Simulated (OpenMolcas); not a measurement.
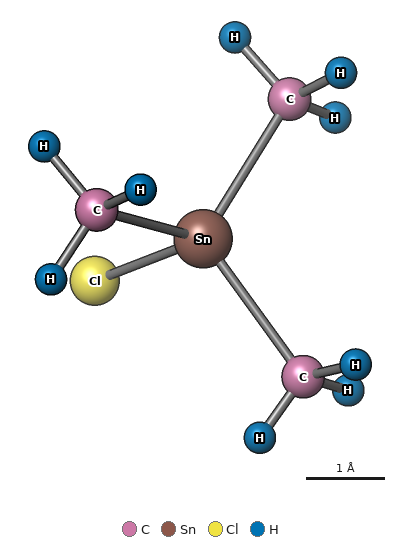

Fig. 1: The input geometry (ball-and-stick view, seen at a tilt). Sticks mark near contacts. Bond lengths as drawn: Cl–Sn 2.33 Å, C–H 0.98 to 1.08 Å and C–Sn 2.20 to 2.21 Å.

C₃H₉ClSn: single-point calculation (part 1 of 2)

System: C₃H₉ClSn, SMILES [CH3][Sn]([CH3])([CH3])[Cl].
Method: MP2/ANO-RCC-VDZP, RHF, DKH2 (OpenMolcas 26.06).

A bond length was changed on purpose from its optimised value.

The program's output
```
--- Start Module: gateway ---

                                              &GATEWAY

                       available to each process: 1.9 GB of memory, 1 thread

++    Symmetry information:
      ---------------------

                    Character Table for C1

                             E
                    a        1  x, y, xy, Rz, z, xz, Ry, yz, Rx, I
--

++    Basis set information:
      ----------------------

      Basis set label: C.ANO-RCC...3S2P1D.

      Electronic valence basis set:
      ------------------
      Associated Effective Charge   6.000000 au
      Associated Actual Charge      6.000000 au
      Nuclear Model: Point charge

      Shell  nPrim  nBasis  Cartesian Spherical Contaminant
         s      14       3        X
         p       9       2        X
         d       4       1                 X

      Basis set label: SN.ANO-RCC...6S5P3D1F.

      Electronic valence basis set:
      ------------------
      Associated Effective Charge  50.000000 au
      Associated Actual Charge     50.000000 au
      Nuclear Model: Point charge

      Shell  nPrim  nBasis  Cartesian Spherical Contaminant
         s      22       6        X
         p      19       5        X
         d      13       3                 X
         f       5       1                 X

      Basis set label: C.ANO-RCC...3S2P1D.

      Electronic valence basis set:
      ------------------
      Associated Effective Charge   6.000000 au
      Associated Actual Charge      6.000000 au
      Nuclear Model: Point charge

      Shell  nPrim  nBasis  Cartesian Spherical Contaminant
         s      14       3        X
         p       9       2        X
         d       4       1                 X

      Basis set label: CL.ANO-RCC...4S3P1D.

      Electronic valence basis set:
      ------------------
      Associated Effective Charge  17.000000 au
      Associated Actual Charge     17.000000 au
      Nuclear Model: Point charge

      Shell  nPrim  nBasis  Cartesian Spherical Contaminant
         s      17       4        X
         p      12       3        X
         d       5       1                 X

      Basis set label: H.ANO-RCC...2S1P.

      Electronic valence basis set:
      ------------------
      Associated Effective Charge   1.000000 au
      Associated Actual Charge      1.000000 au
      Nuclear Model: Point charge

      Shell  nPrim  nBasis  Cartesian Spherical Contaminant
         s       8       2        X
         p       4       1        X
--

++    Molecular structure info:
      -------------------------

                    ************************************************
                    **** Cartesian Coordinates / bohr, angstrom ****
                    ************************************************

     Center  Label                x              y              z                     x              y              z
        1      C1              -3.700857       1.811023      -0.178991             -1.958409       0.958352      -0.094718
        2      SN2              0.210366       0.456732      -0.656997              0.111321       0.241692      -0.347668
        3      C3               2.873482       2.110299       2.089361              1.520581       1.116722       1.105642
        4      C4               0.502877      -3.685907      -0.977759              0.266111      -1.950498      -0.517408
        5      CL5              1.496570       2.009595      -4.579237              0.791951       1.063432      -2.423228
        6      H6              -4.871051       1.059517      -1.683572             -2.577649       0.560672      -0.890908
        7      H7              -4.447412       1.200792       1.627606             -2.353469       0.635432       0.861292
        8      H8              -3.734004       3.652784      -0.259233             -1.975950       1.932970      -0.137180
        9      H9               4.782105       1.525693       1.627927              2.530581       0.807362       0.861462
       10      H10              2.416621       1.486727       3.985682              1.278821       0.786742       2.109132
       11      H11              2.765314       4.154208       2.005192              1.463341       2.198312       1.061102
       12      H12             -0.022505      -4.570601       0.792215             -0.011909      -2.418658       0.419222
       13      H13              2.427960      -4.203654      -1.448698              1.284821      -2.224478      -0.766618
       14      H14             -0.747347      -4.347103      -2.459418             -0.395479      -2.300388      -1.301468

                    ***************************************
                    *    InterNuclear Distances / bohr    *
                    ***************************************

               1 C1            2 SN2           3 C3            4 C4            5 CL5           6 H6
    1 C1       0.000000
    2 SN2      4.166564        0.000000
    3 C3       6.961100        4.167607        0.000000
    4 C4       6.966035        4.165322        6.973019        0.000000
    5 CL5      6.812844        4.410178        6.810009        6.811521        0.000000
    6 H6       2.048873        5.219004        8.678534        7.203910        7.059329        0.000000
    7 H7       2.047808        5.240986        7.391610        7.427861        8.631917        3.341157
    8 H8       1.843806        5.092252        7.180113        8.504342        6.980073        3.169646
    9 H9       8.677961        5.221528        2.048787        7.229258        7.039729       10.216005
   10 H10      7.407645        5.242416        2.047827        7.419859        8.630048        9.243004
   11 H11      7.216130        5.223633        2.048499        8.688154        7.040155        9.027633
   12 H12      7.429579        5.237225        7.396198        2.047320        8.628967        7.831740
   13 H13      8.680489        5.221466        7.251369        2.048363        7.019418        9.001760
   14 H14      7.200422        5.219460        8.689064        2.048305        7.066570        6.843859

               7 H7            8 H8            9 H9           10 H10          11 H11          12 H12
    7 H7       0.000000
    8 H8       3.175118        0.000000
    9 H9       9.235234        8.978308        0.000000
   10 H10      7.263417        7.780829        3.340066        0.000000
   11 H11      7.803117        6.900738        3.334496        3.340566        0.000000
   12 H12      7.320291        9.083217        7.806888        7.269030        9.239347        0.000000
   13 H13      9.270514       10.055260        6.916144        7.868485        9.049697        3.340826
   14 H14      7.821342        8.818114        9.042730        9.251140       10.224667        3.338932

              13 H13          14 H14
   13 H13      0.000000
   14 H14      3.335372        0.000000

                    *******************************************
                    *    InterNuclear Distances / angstrom    *
                    *******************************************

               1 C1            2 SN2           3 C3            4 C4            5 CL5           6 H6
    1 C1       0.000000
    2 SN2      2.204851        0.000000
    3 C3       3.683655        2.205403        0.000000
    4 C4       3.686267        2.204193        3.689963        0.000000
    5 CL5      3.605202        2.333766        3.603702        3.604502        0.000000
    6 H6       1.084217        2.761778        4.592482        3.812145        3.735636        0.000000
    7 H7       1.083653        2.773410        3.911472        3.930655        4.567814        1.768064
    8 H8       0.975700        2.694703        3.799552        4.500304        3.693696        1.677304
    9 H9       4.592179        2.763114        1.084171        3.825559        3.725264        5.406077
   10 H10      3.919957        2.774167        1.083664        3.926420        4.566825        4.891187
   11 H11      3.818611        2.764227        1.084019        4.597573        3.725490        4.777218
   12 H12      3.931564        2.771420        3.913900        1.083395        4.566253        4.144378
   13 H13      4.593517        2.763081        3.837259        1.083947        3.714516        4.763526
   14 H14      3.810299        2.762019        4.598055        1.083916        3.739468        3.621614

               7 H7            8 H8            9 H9           10 H10          11 H11          12 H12
    7 H7       0.000000
    8 H8       1.680200        0.000000
    9 H9       4.887075        4.751116        0.000000
   10 H10      3.843635        4.117437        1.767487        0.000000
   11 H11      4.129232        3.651713        1.764539        1.767751        0.000000
   12 H12      3.873731        4.806632        4.131227        3.846605        4.889252        0.000000
   13 H13      4.905745        5.321014        3.659866        4.163823        4.788894        1.767889
   14 H14      4.138876        4.666345        4.785207        4.895492        5.410661        1.766886

              13 H13          14 H14
   13 H13      0.000000
   14 H14      1.765003        0.000000

                    **************************************
                    *    Valence Bond Angles / degree    *
                    **************************************
                          Atom centers                 Phi
                      6 H6       1 C1       7 H7       109.29
                      6 H6       1 C1       8 H8       108.91
                      7 H7       1 C1       8 H8       109.24
                      9 H9       3 C3      10 H10      109.24
                      9 H9       3 C3      11 H11      108.94
                     10 H10      3 C3      11 H11      109.27
                     12 H12      4 C4      13 H13      109.31
                     12 H12      4 C4      14 H14      109.22
                     13 H13      4 C4      14 H14      109.01
--

            Nuclear Potential Energy            622.56138682 au

--- Stop Module: gateway /rc=_RC_ALL_IS_WELL_ ---

--- Start Module: seward ---

                                              &SEWARD

                       available to each process: 1.9 GB of memory, 1 thread

               SEWARD will generate:
                  Multipole Moment integrals up to order  2
                  Kinetic Energy integrals
                  Nuclear Attraction integrals (point charge)
                  One-Electron Hamiltonian integrals
                  Velocity integrals
                  Relativistic Douglas-Kroll-Hess integrals:
                    - Parametrization         : EXP
                    - DKH order of Hamiltonian: 2
                    - DKH order of Properties : 0
                         - multipole moment operators
                         - electric potential operators
                         - contact operators
                  Orbital angular momentum around (  0.3612   0.6393  -1.1178 )
                  Velocity quadrupole around (  0.3612   0.6393  -1.1178 )
                  Atomic mean-field integrals
                  Two-Electron Repulsion integrals

                   Integrals are discarded if absolute value <: 1.00E-14
                   Integral cutoff threshold is set to       <: 1.00E-16

            Nuclear Potential Energy            622.56138682 au

      Basis set specifications :
      Symmetry species         a
      Basis functions          148

--- Stop Module: seward /rc=_RC_ALL_IS_WELL_ ---
--- Module seward spent 1 minute 29 seconds ---

--- Start Module: scf ---

                                                &SCF

                       available to each process: 1.9 GB of memory, 1 thread

++    Input section:
      --------------

      Header of the integral files:

      Cartesian coordinates in angstrom:
      -----------------------------------------------------
      No.  Label        X            Y            Z
      -----------------------------------------------------
       1   C1        -1.95840900   0.95835200  -0.09471800
       2   SN2        0.11132100   0.24169200  -0.34766800
       3   C3         1.52058100   1.11672200   1.10564200
       4   C4         0.26611100  -1.95049800  -0.51740800
       5   CL5        0.79195100   1.06343200  -2.42322800
       6   H6        -2.57764900   0.56067200  -0.89090800
       7   H7        -2.35346900   0.63543200   0.86129200
       8   H8        -1.97595000   1.93297000  -0.13718000
       9   H9         2.53058100   0.80736200   0.86146200
      10   H10        1.27882100   0.78674200   2.10913200
      11   H11        1.46334100   2.19831200   1.06110200
      12   H12       -0.01190900  -2.41865800   0.41922200
      13   H13        1.28482100  -2.22447800  -0.76661800
      14   H14       -0.39547900  -2.30038800  -1.30146800
      -----------------------------------------------------
      Nuclear repulsion energy =  622.56138682
--

++    Orbital specifications:
      -----------------------

      Symmetry species               1
                                     a
      Frozen orbitals                0
      Occupied orbitals             47
      Secondary orbitals           101
      Deleted orbitals               0
      Total number of orbitals     148
      Number of basis functions    148
--

      Molecular charge                           0.000

++    Optimization specifications:
      ----------------------------

      SCF Algorithm: Conventional
      Minimized density differences are used
      Number of density matrices in core                 5
      Maximum number of NDDO SCF iterations            400
      Maximum number of HF SCF iterations              400
      Threshold for SCF energy change             1.00E-09
      Threshold for density matrix                1.00E-04
      Threshold for Fock matrix                   1.50E-04
      Threshold for linear dependence             1.00E-09
      Threshold at which DIIS is turned on        1.50E-01
      Maximum depth in the DIIS procedure                5
      Maximum depth in the BFGS Hessian update          30
      Threshold at which QNR/C2DIIS is turned on  7.50E-02
      Threshold for Norm(delta) (QNR/C2DIIS)      1.00E-03
      All orbitals punched on: SCFORB
--

      Input vectors read from INPORB
      Orbital file label: *Guess orbitals

++ Convergence information
                                   SCF        iterations: Energy and convergence statistics

Iter     Tot. SCF        One-elec.       Two-elec.     Energy      Max Dij or  Max Fij      DNorm      TNorm      AccCon     Time
         Energy          Energy          Energy        Change      Delta Norm                                                in Sec.

 The total and one-electron energies are shifted by a value of      6000. a.u.

   1  -751.890626721 -4512.164626713  3137.712613169   0.00E+00    2.19E-01*   8.40E-02*    1.32E+01   6.59E+02   None         1.
   2  -752.301756068 -4532.522746847  3157.659603956  -4.11E-01*   7.41E-02*   2.60E-02*    1.69E+00   6.61E+02   EDIIS        1.
   3  -752.340995965 -4524.359453859  3149.457071071  -3.92E-02*   3.39E-02*   1.09E-02*    6.77E-01   6.60E+02   c2DIIS       1.
   4  -752.348378186 -4528.525408565  3153.615643555  -7.38E-03*   2.22E-02*   4.65E-03*    1.74E-01   6.60E+02   QNRc2DIIS    1.
   5  -752.349514802 -4527.562290703  3152.651389077  -1.14E-03*   1.58E-02*   2.41E-03*    3.79E-02   6.60E+02   QNRc2DIIS    1.
   6  -752.349776400 -4528.112019089  3153.200855866  -2.62E-04*   1.34E-03*   2.98E-04*    1.28E-02   6.60E+02   QNRc2DIIS    1.
   7  -752.349781440 -4528.053003661  3153.141835399  -5.04E-06*   5.95E-04    9.58E-05     3.13E-03   6.60E+02   QNRc2DIIS    1.
   8  -752.349781890 -4528.048115746  3153.136947033  -4.50E-07*   1.36E-04    2.93E-05     1.30E-03   6.60E+02   QNRc2DIIS    1.
   9  -752.349781936 -4528.052940718  3153.141771959  -4.55E-08*   4.52E-05    8.52E-06     3.11E-04   6.60E+02   QNRc2DIIS    1.
  10  -752.349781938 -4528.053028038  3153.141859277  -2.68E-09*   1.03E-05    3.24E-06     6.75E-05   6.60E+02   QNRc2DIIS    1.
  11  -752.349781938 -4528.053049824  3153.141881062  -1.58E-10    2.28E-06    1.94E-06     1.28E-04   6.60E+02   QNRc2DIIS    1.

       Convergence after  11 Iterations
--

 *****************************************************************************************************************************
 *                                             SCF/KS-DFT Program, Final results                                             *
 *                                                       Final Results                                                       *
 *****************************************************************************************************************************

::    Total SCF energy                              -6752.3497819384
      One-electron energy                          -10528.0530498240
      Two-electron energy                            3153.1418810624
      Nuclear repulsion energy                        622.5613868232
      Kinetic energy (interpolated)                  7712.4533901045
      Virial theorem                                    0.8755125562
      Total spin, S(S+1)                                0.0000000000
      Total spin, S                                     0.0000000000
      Max non-diagonal density matrix element           0.0000009188
      Max non-diagonal Fock matrix element              0.0000005222

      All orbitals with orbital energies smaller than  E(LUMO)+0.5 are printed

++    Molecular orbitals:
      -------------------

      Title: SCF orbitals

      Molecular orbitals for symmetry species 1: a

          Some orbital energies have been scaled by powers of 10, the power is written right after the orbital index

          Orbital            1 (1)     2         3         4         5         6         7         8         9        10
          Energy         -107.7841 -166.1678 -149.0543 -149.0536 -149.0536 -105.1618  -33.5471  -27.7962  -27.7939  -27.7939
          Occ. No.          2.0000    2.0000    2.0000    2.0000    2.0000    2.0000    2.0000    2.0000    2.0000    2.0000

          Orbital           11        12        13        14        15        16        17        18        19        20
          Energy          -18.9043  -18.9034  -18.9034  -18.9014  -18.9014  -11.2308  -11.2308  -11.2185  -10.5840   -7.9863
          Occ. No.          2.0000    2.0000    2.0000    2.0000    2.0000    2.0000    2.0000    2.0000    2.0000    2.0000

          Orbital           21        22        23        24        25        26        27        28        29        30
          Energy           -7.9838   -7.9838   -5.9009   -4.0784   -4.0735   -4.0734   -1.3470   -1.3391   -1.3391   -1.3335
          Occ. No.          2.0000    2.0000    2.0000    2.0000    2.0000    2.0000    2.0000    2.0000    2.0000    2.0000

          Orbital           31        32        33        34        35        36        37        38        39        40
          Energy           -1.3334   -1.0543   -0.9583   -0.9404   -0.9332   -0.6156   -0.5903   -0.5743   -0.5710   -0.5666
          Occ. No.          2.0000    2.0000    2.0000    2.0000    2.0000    2.0000    2.0000    2.0000    2.0000    2.0000
```

Time and hardware: the OpenMolcas run behind this (14 atoms in its input) needed 1.9 min of wall time on one thread of Arm Neoverse V1. Launch command: `pymolcas job.input > job.log`. The host was shared with other jobs, which can slow a run.
